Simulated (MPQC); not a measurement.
**One shape, several levels: BNH4 (SMILES BN)**

We compute a comparison of 6 runs (HF/STO-3G, HF/def2-SVP, B3LYP/STO-3G, PBE0/def2-SVP, PBE/6-311G**, MP2/6-31+G*) of BNH4. 

The calculation is run with MPQC 2.3.1.

2 further runs of the same task are left out: 2 set aside as unsound or not needed.

### Step 1. Starting point

BNH4 has 6 atoms, charge 0, and is taken as a singlet. As SMILES, `BN`. Geometry: relaxed at PBE0-D4/def2-TZVP.

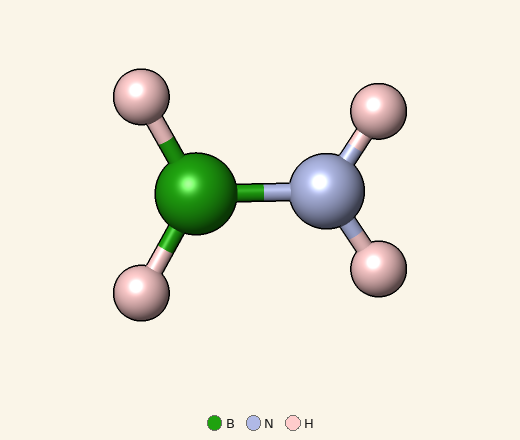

The structure, seen from a chosen angle (boron green, nitrogen light blue, hydrogen pink).

### Step 2. Energy and gradient at HF/STO-3G (run 1)

job.in

```
% emacs should use -*- KeyVal -*- mode
molecule<Molecule>: (
  symmetry = c1
  unit = angstrom
  { atoms geometry } = {
    B  [ -0.128200 -0.679600 -0.025600 ]
    N  [ 0.146100 0.677400 0.010800 ]
    H  [ 0.225800 -1.368000 0.887500 ]
    H  [ -0.712000 -1.128700 -0.969200 ]
    H  [ -0.121600 1.313700 -0.720800 ]
    H  [ 0.632000 1.121400 0.771300 ]
  }
)
basis<GaussianBasisSet>: (
  name = "STO-3G"
  molecule = $:molecule
  basisdir = "."
  puream = yes
)
mpqc: (
  checkpoint = no
  savestate = no
  restart = no
  do_energy = yes
  do_gradient = yes
  optimize = no
  mole<CLHF>: (
    molecule = $:molecule
    basis = $:basis
    total_charge = 0
    memory = 1000000000
    print_evals = yes
    print_npa = yes
    maxiter = 120
    value_accuracy = 1e-08
    guess_wavefunction<CLHF>: (
      molecule = $:molecule
      total_charge = 0
      memory = 1000000000
      value_accuracy = 1e-3
      basis<GaussianBasisSet>: (
        name = "MINI (Huzinaga)"
        molecule = $:molecule
      )
    )
  )
)
```

The basis set STO-3G is read from a file made from the Basis Set Exchange's data (not shown).

On the command line:

```sh
mpqc job.in > job.out
```

The program printed:

```text
MPQC: Massively Parallel Quantum Chemistry
[...]
      CLSCF::init: total charge = 0
[...]
      nbasis = 14
[...]
      iter     1 energy =  -80.6332800944 delta = 4.13343e-01
[...]
  LUMO is     9   A =   0.337017
  total scf energy =  -80.4635818995
[...]
Value of the MolecularEnergy:  -80.4635818995
  Gradient of the MolecularEnergy:
      1    0.0015113803
      2    0.0076039827
      3    0.0001845837
      4    0.0064336556
      5    0.0315516051
      6    0.0009416481
      7    0.0076666434
      8   -0.0128304251
      9    0.0190282538
     10   -0.0118310584
     11   -0.0078532047
     12   -0.0195720882
[...]
      symmetry = c1
[...]
```

It took 0.14 s on 1 thread of Arm Neoverse V1, shared host.

### Step 3. Energy and gradient at HF/def2-SVP (run 2)

input.in

```
% emacs should use -*- KeyVal -*- mode
molecule<Molecule>: (
  symmetry = c1
  unit = angstrom
  { atoms geometry } = {
    B  [ -0.128200      -0.679600      -0.025600 ]
    N  [ 0.146100       0.677400       0.010800 ]
    H  [ 0.225800      -1.368000       0.887500 ]
    H  [ -0.712000      -1.128700      -0.969200 ]
    H  [ -0.121600       1.313700      -0.720800 ]
    H  [ 0.632000       1.121400       0.771300 ]
  }
)
basis<GaussianBasisSet>: (
  name = "def2-SVP"
  molecule = $:molecule
  basisdir = "."
  puream = yes
)
mpqc: (
  checkpoint = no
  savestate = no
  restart = no
  do_energy = yes
  do_gradient = yes
  optimize = no
  mole<CLHF>: (
    molecule = $:molecule
    basis = $:basis
    total_charge = 0
    memory = 1000000000
    print_evals = yes
    print_npa = yes
    maxiter = 120
    value_accuracy = 1e-08
    guess_wavefunction<CLHF>: (
      molecule = $:molecule
      total_charge = 0
      memory = 1000000000
      value_accuracy = 1e-3
      basis<GaussianBasisSet>: (
        name = "STO-3G"
        molecule = $:molecule
      )
    )
  )
)
```

The basis set def2-SVP is read from a file made from the Basis Set Exchange's data (not shown).

On the command line:

```sh
mpqc input.in > input.out
```

The program printed:

```text
MPQC: Massively Parallel Quantum Chemistry
[...]
      CLSCF::init: total charge = 0
[...]
      nbasis = 14
[...]
      iter     1 energy =  -80.1692612447 delta = 4.11116e-01
[...]
  LUMO is     9   A =   0.152784
  total scf energy =  -81.4346104557
[...]
Value of the MolecularEnergy:  -81.4346104557
  Gradient of the MolecularEnergy:
      1   -0.0001842552
      2   -0.0008181436
      3   -0.0000366668
      4   -0.0022064949
      5   -0.0111421493
      6   -0.0002262439
      7   -0.0002986560
      8    0.0024316019
      9   -0.0014353907
     10    0.0012154118
     11    0.0020468029
     12    0.0015640108
[...]
      symmetry = c1
[...]
```

It took 1.8 s on 1 thread of Arm Neoverse V1, shared host; peak memory 0.1 GiB.

Runs 3 to 5 aren't shown in full; the table further down has their settings and results.

### Step 4. Energy and gradient at MP2/6-31+G(d) (spherical functions) (run 6)

job.in

```
% emacs should use -*- KeyVal -*- mode
molecule<Molecule>: (
    symmetry = c1
    unit = bohr
    { atoms geometry } = {
        B  [ -0.24226289 -1.28425787 -0.04837699 ]
        N  [ 0.27608899 1.28010048 0.02040904 ]
        H  [ 0.42670016 -2.58514534 1.67713194 ]
        H  [ -1.34548500 -2.13293388 -1.83152256 ]
        H  [ -0.22979070 2.48253321 -1.36211459 ]
        H  [ 1.19430691 2.11913888 1.45754576 ]
    }
)
basis<GaussianBasisSet>: (
    name = "6-31+G*"
    molecule = $:molecule
    basisdir = "."
    puream = yes
)
mpqc: (
    checkpoint = no
    savestate = no
    restart = no
    do_energy = yes
    do_gradient = yes
    optimize = no
    mole<MBPT2>: (
        molecule = $:molecule
        basis = $:basis
        memory = 1000000000
        method = mp
        nfzc = 2
        reference<CLHF>: (
            molecule = $:molecule
            basis = $:basis
            total_charge = 0
            memory = 1000000000
            print_evals = yes
            maxiter = 120
            value_accuracy = 1e-08
            guess_wavefunction<CLHF>: (
                molecule = $:molecule
                total_charge = 0
                memory = 1000000000
                value_accuracy = 1e-3
                basis<GaussianBasisSet>: (
                    name = "STO-2G"
                    molecule = $:molecule
                )
            )
        )
    )
)
```

The basis set 6-31+G* is read from a file made from the Basis Set Exchange's data (not shown).

On the command line:

```sh
mpqc job.in > job.out
```

The program printed:

```text
MPQC: Massively Parallel Quantum Chemistry
[...]
      CLSCF::init: total charge = 0
[...]
      nbasis = 14
[...]
      iter     1 energy =  -77.8133081871 delta = 4.09409e-01
[...]
  LUMO is     9   A =   0.056790
  total scf energy =  -81.4925321298
[...]
  MP2 correlation energy [au]:         -0.243236752262
  MP2 energy [au]:                    -81.735768882017
[...]
Value of the MolecularEnergy:  -81.7357688820
  Gradient of the MolecularEnergy:
      1    0.0028563187
      2    0.0142174334
      3    0.0003667437
      4   -0.0013561789
      5   -0.0069199658
      6   -0.0001145061
      7    0.0002717418
      8   -0.0003997084
      9    0.0006481633
     10   -0.0003881027
     11   -0.0002296086
     12   -0.0006564620
[...]
        symmetry = c1
[...]
```

It took 5.4 s on 1 thread of Arm Neoverse V1, shared host; peak memory 0.14 GiB.

### Step 5. All runs side by side

| run | level | starting guess | integration grid | energy (Eh) | HOMO energy (eV) | LUMO energy (eV) | HOMO–LUMO gap (eV) | wall time |
| --- | --- | --- | --- | --- | --- | --- | --- | --- |
| 1 | HF/STO-3G | MINI (Huzinaga) | – | -80.463582 | -10.29 | 9.17 | 19.46 | 0.14 s |
| 2 | HF/def2-SVP | STO-3G | – | -81.434610 | -11.95 | 4.16 | 16.11 | 1.8 s |
| 3 | B3LYP/STO-3G | STO-2G | xfine | -80.994711 | -6.27 | 3.81 | 10.08 | 4.2 s |
| 4 | PBE0/def2-SVP | MINI (Huzinaga) | xfine | -81.869691 | -8.57 | 0.57 | 9.14 | 20 s |
| 5 | PBE/6-311G** | 3-21G | xfine | -81.939903 | -7.23 | -0.53 | 6.70 | 34 s |
| 6 | MP2/6-31+G* (spherical functions) | STO-2G | – | -81.735769 | -11.94 | 1.55 | 13.49 | 5.4 s |

### Step 6. What came out

| quantity | value |
| --- | --- |
| run 6: total energy | -81.73577 Eh |
| run 6: HOMO energy (Hartree–Fock orbitals) | -11.94 eV |
| run 6: LUMO energy (Hartree–Fock orbitals) | 1.55 eV |
| run 6: HOMO–LUMO gap (Hartree–Fock orbitals) | 13.49 eV |
| run 6: correlation energy (2 core orbitals frozen) | -243.2 mEh |
| run 6: largest force on an atom | 0.746 eV/Å |

**Reading.** Over runs 1, 2, 3, 4, 5 the HOMO–LUMO gap runs from 6.70 eV (PBE/6-311G**) to 19.46 eV (HF/STO-3G). The two ends differ in method and basis. Totals of different functionals can't be ranked against each other. In runs 1, 3 the basis is minimal, so the values are rough. All runs together took 66 s, the longest 34 s.
